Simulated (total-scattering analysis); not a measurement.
# Picking out the neighbours of Cu in liquid Cu₄₃Ta₅₇

600 atoms of liquid Cu₄₃Ta₅₇ at 3000 K were simulated by classical molecular dynamics, EAM Cu-Ta potential (Zhou, Johnson and Wadley, Phys. Rev. B 69, 144113 (2004)). The density is 12.68 g/cm³. All curves are averages over 8.0 ps. How it was made: 600 atoms placed at random at 12.7 g/cm³, melted at 4440 K for 8 ps, cooled at 50 K/ps. Whether it lies above its melting point isn't tested. F(Q) was worked out twice from the same atoms, with all Cu as ⁶⁵Cu and as ⁶³Cu.

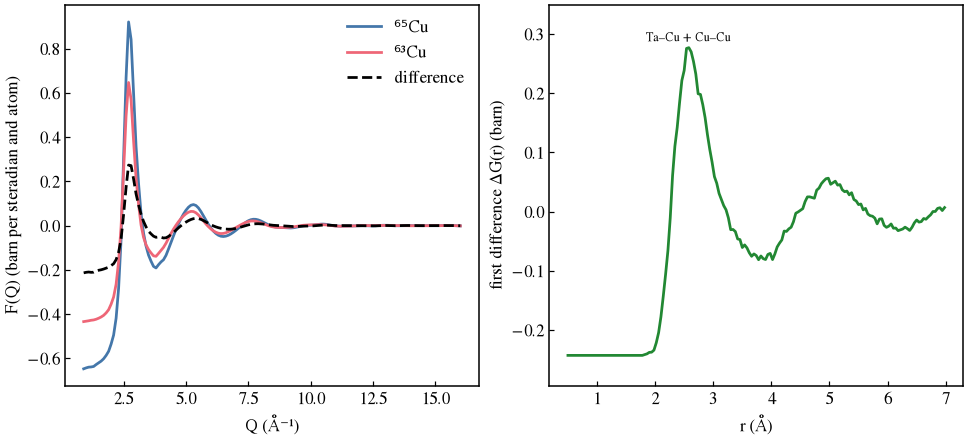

⁶⁵Cu scatters neutrons with a length of 10.20 fm, ⁶³Cu with 6.48 fm. All other atoms scatter as before, so in the difference of the two F(Q) every pair without Cu cancels. What is left weighs Ta–Cu with 52 % and Cu–Cu with 48 %. The right panel shows the same difference by distance, taken straight from the pair functions: a peak at 2.57 Å for Ta–Cu and Cu–Cu.

Cost of the run (LAMMPS, dynamics of 25988 steps in all, Ta17Cu13, 600 atoms): 29 s of wall time on 1 thread of Arm Neoverse V1, shared host.
